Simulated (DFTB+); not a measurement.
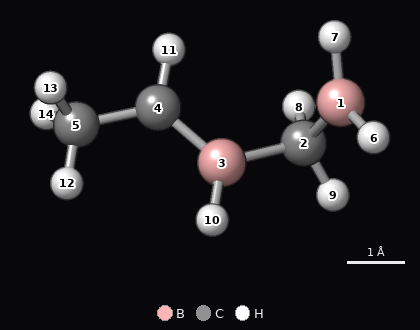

The structure as given in the input (ball-and-stick view, seen on its broad side; atoms are numbered from 1 in the order of the input). Bond lengths as drawn: B–C 1.50 to 1.60 Å, B–H 1.17 Å, C–C 1.48 Å and C–H 1.09 Å.

**Geometry relaxation of C3H9B2**

System: C3H9B2, multiplicity 2, SMILES BCB[CH]C.
Method: GFN1-xTB, R-SCC, dispersion built in (DFTB+ 25.1).

The geometry comes from this level: GFN2-xTB.

The input (dftb_in.hsd)
```
# GFN1-XTB geometry optimisation
Geometry = GenFormat {
  14 C
  B C H
     1  1     -1.250450      1.652720      1.175550
     2  2     -1.077680      1.295040     -0.332460
     3  1      0.307240      0.498030     -0.298600
     4  2      0.291820     -0.994400     -0.135050
     5  2      1.408690     -1.913250     -0.452420
     6  3     -0.794790      2.642770      1.603190
     7  3     -1.810590      0.918850      1.896770
     8  3     -1.879640      0.660860     -0.704840
     9  3     -0.989330      2.175770     -0.964330
    10  3      1.317040      1.083950     -0.421340
    11  3     -0.596500     -1.508980      0.217000
    12  3      2.282080     -1.375200     -0.814350
    13  3      1.686790     -2.488490      0.436080
    14  3      1.105310     -2.647680     -1.205190
}
Driver = GeometryOptimisation {
  Optimiser = Rational {}
  MaxSteps = 100
  Convergence {
    GradElem = 0.001
  }
  AppendGeometries = Yes
}
Hamiltonian = xTB {
  Method = "GFN1-xTB"
  Filling = Fermi {
    Temperature [Kelvin] = 300
  }
  SpinPolarisation = Colinear {
    UnpairedElectrons = 1
  }
  SpinConstants {
    ShellResolvedSpin = No
    B = 0.0
    C = 0.0
    H = 0.0
  }
}
Analysis {
  PrintForces = Yes
}
Options {
  WriteResultsTag = Yes
}
ParserOptions {
  ParserVersion = 14
}
```

Launch command:
```bash
dftb+ > run.log
```

What the program printed
```
|  DFTB+ development version (commit: a23bfb2)

Reading input file 'dftb_in.hsd'
Parser version: 14

--------------------------------------------------------------------------------

Processed input in HSD format written to 'dftb_pin.hsd'

Starting initialization...
--------------------------------------------------------------------------------
OpenMP threads:              1
Chosen random seed:          392736935
Current stacksize:           unlimited
Mode:                        Geometry optimisation relaxation
Self consistent charges:     Yes
SCC-tolerance:                 0.100000E-04
Max. scc iterations:                    100
Shell resolved Hubbard:      Yes
Spin polarisation:           Yes
Nr. of up electrons:            14.000000
Nr. of down electrons:          13.000000
Periodic boundaries:         No
Electronic solver:           Relatively robust
Mixer:                       Broyden mixer
Mixing parameter:                  0.200000
Nr. of chrg. vec. in memory:            100
Max. SCC-cycles:                        100
Max. nr. of geometry steps:             100
tblite library version:      0.3.0
-> parametrization:          GFN1-xTB
-> repulsion:                Yes
-> dispersion:               Yes
-> halogen bonding:          Yes
-> electrostatics:           Yes
   -> isotropic:             Yes
   -> anisotropic:           No
   -> third-order:           Yes
Electronic temperature:              0.950045E-03 H      0.258520E-01 eV
Initial charges:             Set automatically (system chrg:   0.000E+00)
Included shells:             B:  s, p
                             C:  s, p
                             H:  s, s2
Spin coupling constants:     B   1(s)-1(s):   0.000000E+00
                             B   1(s)-2(p):   0.000000E+00
                             B   2(p)-1(s):   0.000000E+00
                             B   2(p)-2(p):   0.000000E+00
                             C   1(s)-1(s):   0.000000E+00
                             C   1(s)-2(p):   0.000000E+00
                             C   2(p)-1(s):   0.000000E+00
                             C   2(p)-2(p):   0.000000E+00
                             H   1(s)-1(s):   0.000000E+00
                             H   1(s)-2(s):   0.000000E+00
                             H   2(s)-1(s):   0.000000E+00
                             H   2(s)-2(s):   0.000000E+00
Extra options:
                             Mulliken analysis
                             Force calculation
Force type                   original

--------------------------------------------------------------------------------

***  Geometry step: 0

 iSCC Total electronic   Diff electronic      SCC error
    1   -0.14106338E+02    0.00000000E+00    0.71927561E+00
    2   -0.14106047E+02   -0.14106338E+02    0.10108214E+00
    3   -0.14109280E+02    0.29163778E-03    0.56108830E-01
    4   -0.14110539E+02   -0.32336322E-02    0.10079880E-01
    5   -0.14110575E+02   -0.12583801E-02    0.26143579E-02
    6   -0.14110578E+02   -0.36507547E-04    0.15797078E-02
    7   -0.14110579E+02   -0.30919027E-05    0.62682376E-03
    8   -0.14110579E+02   -0.74778667E-06    0.16205383E-03
    9   -0.14110579E+02   -0.37769828E-07    0.14805374E-03
   10   -0.14110579E+02   -0.67175243E-09    0.19468855E-04
   11   -0.14110579E+02   -0.86669694E-09    0.13352429E-05

Total Energy:                      -13.9033054752 H         -378.3282 eV
Extrapolated to 0K:                -13.9033054752 H         -378.3282 eV
Total Mermin free energy:          -13.9033054752 H         -378.3282 eV
Force related energy:              -13.9033054752 H         -378.3282 eV

total energy  -1.3903305E+01 H       energy change -1.3903305E+01 H
gradient norm  1.8820190E-02 H/a0    max. gradient  9.1825922E-03 H/a0
step length    0.0000000E+00 a0      max. step      0.0000000E+00 a0

--------------------------------------------------------------------------------

***  Geometry step: 1

 iSCC Total electronic   Diff electronic      SCC error
    1   -0.14109461E+02    0.00000000E+00    0.13551235E-02
    2   -0.14109462E+02    0.11176848E-02    0.91806081E-03
    3   -0.14109463E+02   -0.81312116E-06    0.45535151E-03
    4   -0.14109463E+02   -0.45592651E-06    0.11064952E-03
    5   -0.14109463E+02   -0.93718775E-08    0.33267259E-04
    6   -0.14109463E+02   -0.15755894E-08    0.46757823E-05

Total Energy:                      -13.9035656497 H         -378.3353 eV
Extrapolated to 0K:                -13.9035656497 H         -378.3353 eV
Total Mermin free energy:          -13.9035656497 H         -378.3353 eV
Force related energy:              -13.9035656497 H         -378.3353 eV

total energy  -1.3903566E+01 H       energy change -2.6017450E-04 H
gradient norm  9.6362952E-03 H/a0    max. gradient  3.7595754E-03 H/a0
step length    1.8820190E-02 a0      max. step      9.1825922E-03 a0

--------------------------------------------------------------------------------

***  Geometry step: 2

 iSCC Total electronic   Diff electronic      SCC error
    1   -0.14107981E+02    0.00000000E+00    0.13266253E-02
    2   -0.14107982E+02    0.14817508E-02    0.11049443E-02
    3   -0.14107982E+02   -0.54689419E-06    0.47787553E-03
    4   -0.14107982E+02   -0.32343657E-06    0.10978092E-03
    5   -0.14107982E+02   -0.14557077E-07    0.26175959E-04
    6   -0.14107982E+02   -0.15707098E-08    0.39155253E-05

Total Energy:                      -13.9036835254 H         -378.3385 eV
Extrapolated to 0K:                -13.9036835254 H         -378.3385 eV
Total Mermin free energy:          -13.9036835254 H         -378.3385 eV
Force related energy:              -13.9036835254 H         -378.3385 eV

total energy  -1.3903684E+01 H       energy change -1.1787571E-04 H
gradient norm  4.7831373E-03 H/a0    max. gradient  2.2455905E-03 H/a0
step length    2.0729704E-02 a0      max. step      8.4377124E-03 a0

--------------------------------------------------------------------------------

***  Geometry step: 3

 iSCC Total electronic   Diff electronic      SCC error
    1   -0.14107299E+02    0.00000000E+00    0.78766198E-03
    2   -0.14107299E+02    0.68331694E-03    0.58207127E-03
    3   -0.14107299E+02   -0.17054935E-07    0.13298060E-03
    4   -0.14107299E+02   -0.47132538E-08    0.19351457E-04
    5   -0.14107299E+02   -0.35176040E-08    0.51562520E-05

Total Energy:                      -13.9037095247 H         -378.3392 eV
Extrapolated to 0K:                -13.9037095247 H         -378.3392 eV
Total Mermin free energy:          -13.9037095247 H         -378.3392 eV
Force related energy:              -13.9037095247 H         -378.3392 eV

total energy  -1.3903710E+01 H       energy change -2.5999297E-05 H
gradient norm  3.8152846E-03 H/a0    max. gradient  1.4087866E-03 H/a0
step length    8.5843388E-03 a0      max. step      2.7954095E-03 a0

--------------------------------------------------------------------------------

***  Geometry step: 4

 iSCC Total electronic   Diff electronic      SCC error
    1   -0.14106343E+02    0.00000000E+00    0.11201483E-02
    2   -0.14106343E+02    0.95578618E-03    0.78696497E-03
    3   -0.14106343E+02   -0.64496996E-07    0.23180611E-03
    4   -0.14106343E+02   -0.16765940E-07    0.35649309E-04
    5   -0.14106343E+02   -0.78598088E-08    0.40700510E-05

Total Energy:                      -13.9037334872 H         -378.3398 eV
Extrapolated to 0K:                -13.9037334872 H         -378.3398 eV
Total Mermin free energy:          -13.9037334872 H         -378.3398 eV
Force related energy:              -13.9037334872 H         -378.3398 eV

total energy  -1.3903733E+01 H       energy change -2.3962468E-05 H
gradient norm  2.4317066E-03 H/a0    max. gradient  8.8481252E-04 H/a0
step length    1.2447109E-02 a0      max. step      4.6355795E-03 a0

Geometry converged

--------------------------------------------------------------------------------
--------------------------------------------------------------------------------
Pre-SCC initialisation                 +       0.01 ( 12.1%)       0.01 (  7.8%)
SCC                                    +       0.07 ( 61.0%)       0.11 ( 69.9%)
Post-SCC processing                    +       0.03 ( 25.5%)       0.03 ( 20.9%)
--------------------------------------------------------------------------------
Missing                                +       0.00 (  1.3%)       0.00 (  1.3%)
Total                                  =       0.11 (100.0%)       0.15 (100.0%)
--------------------------------------------------------------------------------
```

Trajectory as extended XYZ (Å, eV, eV/Å), 5 frames, from step=0 to step=4
```
14
Properties=species:S:1:pos:R:3 step=0 energy=-378.32822
B    -1.2505    1.6527    1.1756
C    -1.0777    1.2950   -0.3325
B     0.3072    0.4980   -0.2986
C     0.2918   -0.9944   -0.1351
C     1.4087   -1.9132   -0.4524
H    -0.7948    2.6428    1.6032
H    -1.8106    0.9188    1.8968
H    -1.8796    0.6609   -0.7048
H    -0.9893    2.1758   -0.9643
H     1.3170    1.0839   -0.4213
H    -0.5965   -1.5090    0.2170
H     2.2821   -1.3752   -0.8144
H     1.6868   -2.4885    0.4361
H     1.1053   -2.6477   -1.2052
14
Properties=species:S:1:pos:R:3 step=1 energy=-378.33529
B    -1.2507    1.6519    1.1707
C    -1.0763    1.2947   -0.3313
B     0.3032    0.4953   -0.2991
C     0.2913   -0.9940   -0.1345
C     1.4092   -1.9130   -0.4528
H    -0.7932    2.6458    1.6047
H    -1.8122    0.9165    1.8991
H    -1.8802    0.6600   -0.7046
H    -0.9888    2.1766   -0.9643
H     1.3202    1.0859   -0.4215
H    -0.5975   -1.5088    0.2173
H     2.2830   -1.3750   -0.8147
H     1.6868   -2.4884    0.4364
H     1.1051   -2.6476   -1.2053
14
Properties=species:S:1:pos:R:3 step=2 energy=-378.33850
B    -1.2515    1.6515    1.1662
C    -1.0755    1.2940   -0.3322
B     0.2997    0.4927   -0.3005
C     0.2902   -0.9950   -0.1335
C     1.4098   -1.9124   -0.4532
H    -0.7909    2.6497    1.6065
H    -1.8143    0.9133    1.9019
H    -1.8805    0.6590   -0.7038
H    -0.9876    2.1775   -0.9637
H     1.3235    1.0881   -0.4215
H    -0.5993   -1.5084    0.2180
H     2.2847   -1.3747   -0.8153
H     1.6869   -2.4880    0.4368
H     1.1048   -2.6473   -1.2056
14
Properties=species:S:1:pos:R:3 step=3 energy=-378.33921
B    -1.2522    1.6518    1.1657
C    -1.0755    1.2936   -0.3337
B     0.2995    0.4920   -0.3017
C     0.2897   -0.9960   -0.1329
C     1.4101   -1.9121   -0.4534
H    -0.7899    2.6512    1.6071
H    -1.8151    0.9120    1.9029
H    -1.8807    0.6584   -0.7032
H    -0.9868    2.1780   -0.9634
H     1.3243    1.0887   -0.4213
H    -0.6007   -1.5083    0.2185
H     2.2856   -1.3746   -0.8156
H     1.6870   -2.4877    0.4368
H     1.1047   -2.6469   -1.2058
14
Properties=species:S:1:pos:R:3 step=4 energy=-378.33986
B    -1.2534    1.6526    1.1660
C    -1.0755    1.2930   -0.3359
B     0.3001    0.4911   -0.3040
C     0.2888   -0.9975   -0.1321
C     1.4108   -1.9117   -0.4535
H    -0.7887    2.6528    1.6076
H    -1.8160    0.9103    1.9039
H    -1.8813    0.6572   -0.7025
H    -0.9852    2.1788   -0.9629
H     1.3248    1.0890   -0.4209
H    -0.6031   -1.5082    0.2196
H     2.2870   -1.3743   -0.8161
H     1.6872   -2.4869    0.4368
H     1.1045   -2.6462   -1.2060
```

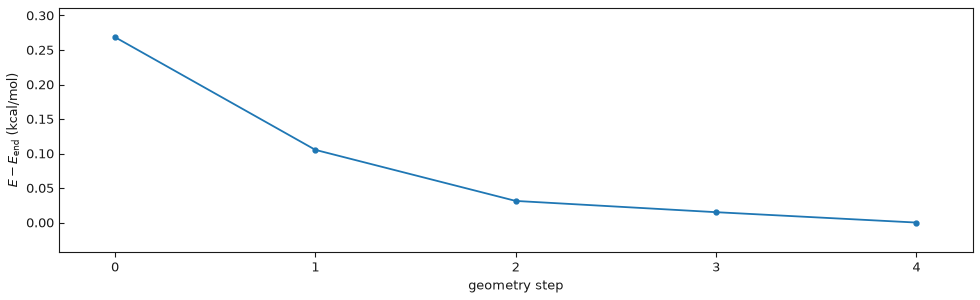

Progress of the relaxation, step by step (steps are counted from 0). The largest moves after the best rigid fit, 0.013 Å, are those of H6 and H7. Largest moves by element: H 0.013 Å, B 0.011 Å, C 0.005 Å. Among the contacts that change: B1–H6 1.171 → 1.188 Å, C2–B3 1.598 → 1.593 Å, B1–C2 1.559 → 1.555 Å. The energy falls by 0.27 kcal/mol in 4 geometry steps. (Atoms are counted from 1 in the order of the input.)

Summary

- outcome: converged
- total energy: −13.903733 hartree
- basis functions: 38
- largest force: 0.062 eV/Å
- dipole moment: 2.12 D
- hardware: 1 thread of AMD EPYC (Zen 3), 192 GiB of memory available, shared host
- peak memory: 0.071 GiB

Remarks

Settings chosen away from the usual ones: optimiser. Further notes kept with the run: no spin polarisation.

Cost: the DFTB+ run behind this (14 atoms in its input) needed 0.2 s (wall time) on one thread of AMD EPYC 7R43 (Zen 3). The machine was shared, so the time is rough.
